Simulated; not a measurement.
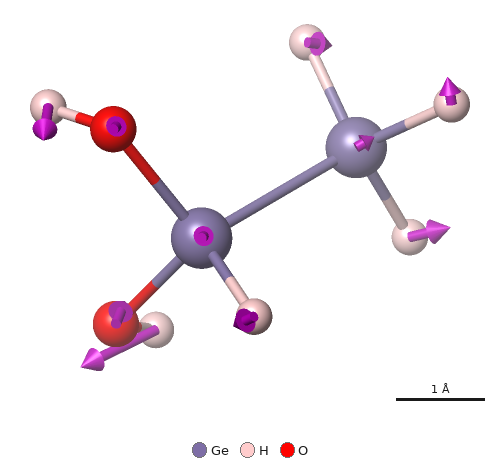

This is a relaxation of Ge$_{2}$H$_{6}$O$_{2}$. The starting structure is drawn; purple arrows show the displacements, at their true length. The two geometries are superimposed by the best rigid fit.

The picture is a ball-and-stick view, seen at a tilt.

The run prepares the start of a later molecular dynamics calculation, from a guessed geometry.

Theory: RHF/def2-SVP. (no spin polarisation; force threshold 0.02 eV/Å; at most 40 steps)

### Atoms of which element are displaced furthest, and by how much?

Hydrogen: up to 1.18 Å, against 0.53 Å for oxygen.

### What did the optimiser do to the structure, and how much energy did it gain?

Over 22 accepted moves (27 points after the start) the energy falls by 8.88 kcal/mol. Largest force component: 3.2 eV/Å at the start, 0.018 eV/Å at the end. The line search rejected the trial steps at points 12, 15, 18, 24, 26 of the run, counted from 0. The forces were under the threshold at step 25 (counted from 0), but the run went on from there. The largest move after the best rigid fit is that of an H atom, 1.18 Å. Largest moves by element: H 1.18 Å, O 0.53 Å, Ge 0.28 Å. Near-neighbour distances that change, for instance: H–O 1.010 → 0.944 Å, Ge–Ge 2.400 → 2.441 Å, Ge–H 1.550 → 1.531 Å. Among the angles between lasting bonds that change: Ge–O–H 109.5° → 117.8°, Ge–Ge–H 109.5° → 116.6°, Ge–Ge–O 109.4° → 106.6°. Among other motions, groups turn about Ge–O by about 140°, Ge–O by about 75°. Cost: 33 s on 4 threads of Arm Neoverse V2, on a shared host, peak memory 0.33 GiB.

Limits of the set-up: Hartree-Fock leaves out electron correlation.
